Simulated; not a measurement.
# C$_{2}$HClF$_{2}$ (charge +1): geometry relaxation

The run: geometry relaxation of C$_{2}$HClF$_{2}$, charge +1, multiplicity 2. Method and program: HF/STO-3G, UHF.

The geometry was optimised with HF/STO-3G. Figures and captions count atoms from 1; the log counts them from 0 in places.

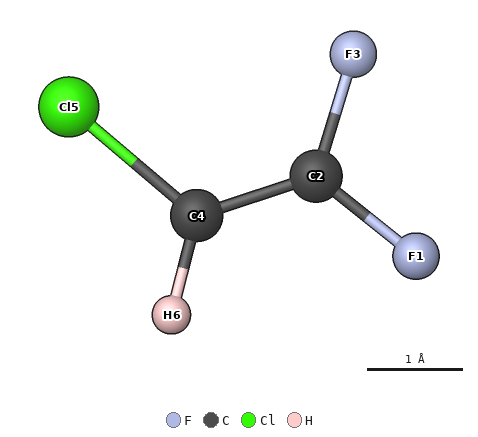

The starting structure (ball-and-stick view, seen on its broad side; atoms are numbered from 1 in the order of the input).

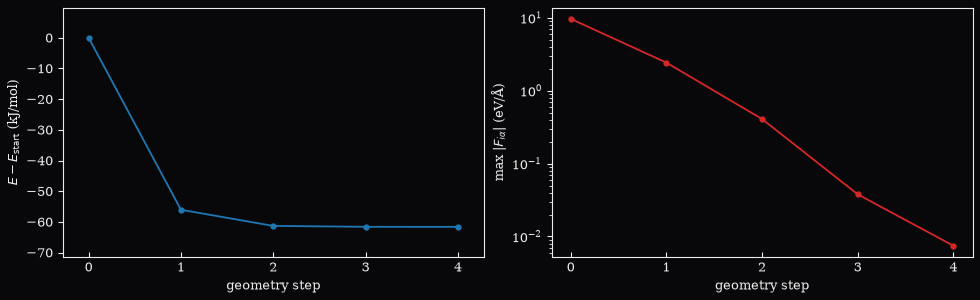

Progress of the relaxation, step by step (the first geometry is step 0 here and step 1 in the log).

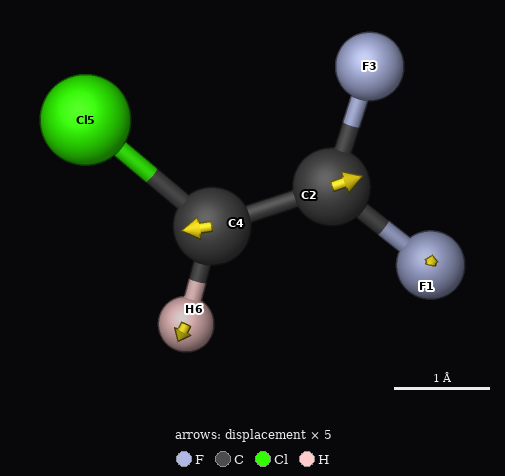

The starting structure with the displacements as yellow arrows, magnified 5 times (ball-and-stick view, seen at a tilt). The two geometries are laid on each other by the best rigid fit. The largest move after the best rigid fit is that of C2, 0.071 Å. Largest moves by element: C 0.071 Å, H 0.043 Å, F 0.023 Å, Cl 0.012 Å. Among the contacts that change: C2–C4 1.323 → 1.461 Å, F1–C2 1.348 → 1.300 Å, C2–F3 1.345 → 1.299 Å, C4–Cl5 1.768 → 1.728 Å. Among the angles that change: Cl5–C4–H6 116.1° → 121.0°, F1–C2–F3 111.8° → 115.6°, C2–C4–H6 122.5° → 119.3°. Over 4 geometry steps the energy falls by 61.6 kJ/mol. Largest force component: 9.7 eV/Å at the start, 0.0075 eV/Å at the end. (Atoms are counted from 1 in the order of the input.)

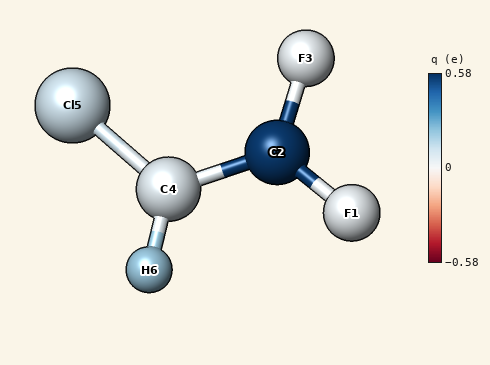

Mulliken charges, as the colour of each atom (ball-and-stick view, seen at a tilt; atoms are numbered from 1 in the order of the input). By element: F +0.03, C +0.06 to +0.55, Cl +0.11 and H +0.21 e.

The input and output of the run follow.

## Input file
```yaml
crystal:
  periodic: [false, false, false]
  atoms:
    - {symbol: F, position_ang: [0.925059, -0.828312, 1.379991]}
    - {symbol: C, position_ang: [0.272877, -0.563350, 0.230112]}
    - {symbol: F, position_ang: [0.182078, -1.652015, -0.554287]}
    - {symbol: C, position_ang: [-0.209659, 0.632778, -0.065923]}
    - {symbol: Cl, position_ang: [-1.058476, 0.931302, -1.588041]}
    - {symbol: H, position_ang: [-0.111879, 1.479597, 0.598149]}
basis:
  gaussian:
    orbitals: STO-3G
total_charge: 1
magnetization:
  spin_polarized: true
  initial_magnetization: 1
hamiltonian:
  xc: hf
relax: {}
```

Run as:
```bash
dft run molecule.yaml --threads 1 --pin off --max-ram 3480MiB --events-out events.jsonl --progress --plain --runs-dir runs
```

## Output
```
The last accepted step is kept in runs//last_step.txt (removed where the run ends without a failure and the disk answers)
Functional definition: HF
  name "HF"
  exchange = exact_x
  correlation = 0
435 factors; integrals over basis functions are off by at most 9.1e-6 eV
mean field evaluation 1: about -19740.4314 eV, gradient 3.1e1 eV
mean field evaluation 2: about -19740.5452 eV, gradient 3.1e1 eV
mean field evaluation 4: about -19747.4083 eV, gradient 2.1e0 eV
mean field evaluation 8: about -19747.4941 eV, gradient 1.1e-1 eV
mean field evaluation 16: about -19745.4024 eV, gradient 4.0e-1 eV
mean field -19747.49005558 eV, -725.7068742130 hartree, gradient 5.6e-5 eV, S^2 0.759700; 0 other end points of the search recorded, 0 dependent functions left out
the calculation of the forces begins
reference -19747.49005558 eV, -725.7068742130 hartree; 24, 23 occupied and 6, 7 virtual orbitals, 435 factors
relax step   1: F+E_penalty+E_count = -19747.49005558 eV  Δ(F+E_penalty+E_count) = +0.000e0 eV  max|allowed force component| = 9.665e0 eV/Å  Δτ_max = 0.0000 Å  (59 SCF iters, accepted)
these checks for a lower state are left out or cut short: starts, cluster_reference, orbital_swaps, neighbouring_geometries, increment
435 factors; integrals over basis functions are off by at most 7.2e-6 eV
mean field evaluation 32: about -19747.9193 eV, gradient 1.3e-1 eV
mean field -19748.07093994 eV, -725.7282213196 hartree, gradient 2.6e-5 eV, S^2 0.762031; 0 other end points of the search recorded, 0 dependent functions left out
the calculation of the forces begins
reference -19748.07093994 eV, -725.7282213196 hartree; 24, 23 occupied and 6, 7 virtual orbitals, 435 factors
relax step   2: F+E_penalty+E_count = -19748.07093994 eV  Δ(F+E_penalty+E_count) = -5.809e-1 eV  max|allowed force component| = 2.427e0 eV/Å  Δτ_max = 0.0546 Å  (39 SCF iters, accepted)
these checks for a lower state are left out or cut short: starts, cluster_reference, orbital_swaps, neighbouring_geometries, increment
435 factors; integrals over basis functions are off by at most 7.4e-6 eV
mean field -19748.12546993 eV, -725.7302252598 hartree, gradient 1.1e-5 eV, S^2 0.763143; 0 other end points of the search recorded, 0 dependent functions left out
the calculation of the forces begins
reference -19748.12546993 eV, -725.7302252598 hartree; 24, 23 occupied and 6, 7 virtual orbitals, 435 factors
relax step   3: F+E_penalty+E_count = -19748.12546993 eV  Δ(F+E_penalty+E_count) = -5.453e-2 eV  max|allowed force component| = 4.087e-1 eV/Å  Δτ_max = 0.0175 Å  (31 SCF iters, accepted)
these checks for a lower state are left out or cut short: starts, cluster_reference, orbital_swaps, neighbouring_geometries, increment
435 factors; integrals over basis functions are off by at most 7.4e-6 eV
mean field -19748.12853163 eV, -725.7303377751 hartree, gradient 2.3e-5 eV, S^2 0.763405; 0 other end points of the search recorded, 0 dependent functions left out
the calculation of the forces begins
reference -19748.12853163 eV, -725.7303377751 hartree; 24, 23 occupied and 6, 7 virtual orbitals, 435 factors
relax step   4: F+E_penalty+E_count = -19748.12853163 eV  Δ(F+E_penalty+E_count) = -3.062e-3 eV  max|allowed force component| = 3.784e-2 eV/Å  Δτ_max = 0.0067 Å  (33 SCF iters, accepted)
these checks for a lower state are left out or cut short: starts, cluster_reference, orbital_swaps, neighbouring_geometries, increment
435 factors; integrals over basis functions are off by at most 7.4e-6 eV
mean field -19748.12859795 eV, -725.7303402124 hartree, gradient 2.2e-5 eV, S^2 0.763419; 0 other end points of the search recorded, 0 dependent functions left out
the calculation of the forces begins
reference -19748.12859795 eV, -725.7303402124 hartree; 24, 23 occupied and 6, 7 virtual orbitals, 435 factors
relax step   5: F+E_penalty+E_count = -19748.12859795 eV  Δ(F+E_penalty+E_count) = -6.632e-5 eV  max|allowed force component| = 7.459e-3 eV/Å  Δτ_max = 0.0017 Å  (33 SCF iters, accepted)
435 factors; integrals over basis functions are off by at most 7.4e-6 eV
mean field evaluation 64: about -19748.1286 eV, gradient 5.0e-3 eV
mean field -19748.12859795 eV, -725.7303402124 hartree, gradient 2.3e-5 eV, S^2 0.763419; 1 other end points of the search recorded, 0 dependent functions left out
the calculation of the forces begins
reference -19748.12859795 eV, -725.7303402124 hartree; 24, 23 occupied and 6, 7 virtual orbitals, 435 factors
Total energy: -19748.12859795 eV, -725.7303402124 hartree
Atom 0 at     0.922016    -0.845194     1.364924 Å, force     0.003586     0.005210     0.004466 eV/Å
Atom 1 at     0.298845    -0.627960     0.244980 Å, force    -0.006940    -0.000463     0.002022 eV/Å
Atom 2 at     0.187374    -1.653422    -0.544140 Å, force    -0.001101     0.000807    -0.007459 eV/Å
Atom 3 at    -0.237760     0.688826    -0.090907 Å, force     0.006750    -0.007164     0.005835 eV/Å
Atom 4 at    -1.058589     0.920834    -1.593942 Å, force    -0.001615     0.001120    -0.003015 eV/Å
Atom 5 at    -0.111886     1.516916     0.619087 Å, force    -0.000680     0.000490    -0.001850 eV/Å
Dipole moment:     0.298198    -0.009544     0.586893 e Å
```

## Trajectory as extended XYZ (Å, eV, eV/Å), 5 frames, from step=1 to step=5
```
6
Properties=species:S:1:pos:R:3:forces:R:3 step=1 energy=-19747.49006
F     0.9251   -0.8283    1.3800   -1.1566   0.6629  -1.9324
C     0.2729   -0.5634    0.2301    3.9803  -9.6648   2.5539
F     0.1821   -1.6520   -0.5543    0.0226   2.0148   1.1624
C    -0.2097    0.6328   -0.0659   -3.7236   6.6961  -3.6899
Cl   -1.0585    0.9313   -1.5880    0.7140  -0.3408   1.2306
H    -0.1119    1.4796    0.5981    0.1634   0.6318   0.6753
6
Properties=species:S:1:pos:R:3:forces:R:3 step=2 energy=-19748.07094
F     0.9258   -0.8544    1.3670   -0.4140   0.3522  -0.6277
C     0.2917   -0.6137    0.2395    1.0857  -2.4268   0.8124
F     0.1940   -1.6669   -0.5387   -0.0834   0.7656   0.2589
C    -0.2282    0.6700   -0.0822   -0.9085   1.6665  -0.8821
Cl   -1.0589    0.9389   -1.5848    0.1810  -0.1810   0.2595
H    -0.1244    1.5261    0.5991    0.1392  -0.1764   0.1790
6
Properties=species:S:1:pos:R:3:forces:R:3 step=3 energy=-19748.12547
F     0.9214   -0.8490    1.3612    0.0440   0.0692   0.1255
C     0.2972   -0.6257    0.2438    0.1448  -0.3090   0.1175
F     0.1908   -1.6556   -0.5388   -0.0642  -0.0310  -0.1452
C    -0.2356    0.6836   -0.0893   -0.1685   0.4087  -0.1084
Cl   -1.0581    0.9261   -1.5902    0.0073  -0.0423  -0.0089
H    -0.1157    1.5205    0.6133    0.0365  -0.0956   0.0195
6
Properties=species:S:1:pos:R:3:forces:R:3 step=4 energy=-19748.12853
F     0.9226   -0.8463    1.3650   -0.0170   0.0271  -0.0171
C     0.2984   -0.6280    0.2453    0.0146  -0.0378   0.0037
F     0.1883   -1.6546   -0.5434   -0.0094   0.0360   0.0030
C    -0.2381    0.6890   -0.0912    0.0146  -0.0196   0.0191
Cl   -1.0588    0.9223   -1.5938   -0.0053  -0.0038  -0.0126
H    -0.1123    1.5175    0.6182    0.0024  -0.0018   0.0040
6
Properties=species:S:1:pos:R:3:forces:R:3 step=5 energy=-19748.12860
F     0.9220   -0.8452    1.3649    0.0036   0.0052   0.0045
C     0.2988   -0.6280    0.2450   -0.0069  -0.0005   0.0020
F     0.1874   -1.6534   -0.5441   -0.0011   0.0008  -0.0075
C    -0.2378    0.6888   -0.0909    0.0067  -0.0072   0.0058
Cl   -1.0586    0.9208   -1.5939   -0.0016   0.0011  -0.0030
H    -0.1119    1.5169    0.6191   -0.0007   0.0005  -0.0019
```

## Summary

- outcome: converged
- total energy: −725.730340 hartree
- basis functions: 30
- largest force: 0.011 eV/Å
- ⟨S²⟩: 0.763
- SCF solution under orbital rotations: stable
- hardware: 1 thread of Arm Neoverse V2, 24 GiB of memory available, shared host
- wall time: 3.3 s
- peak memory: 0.1 GiB
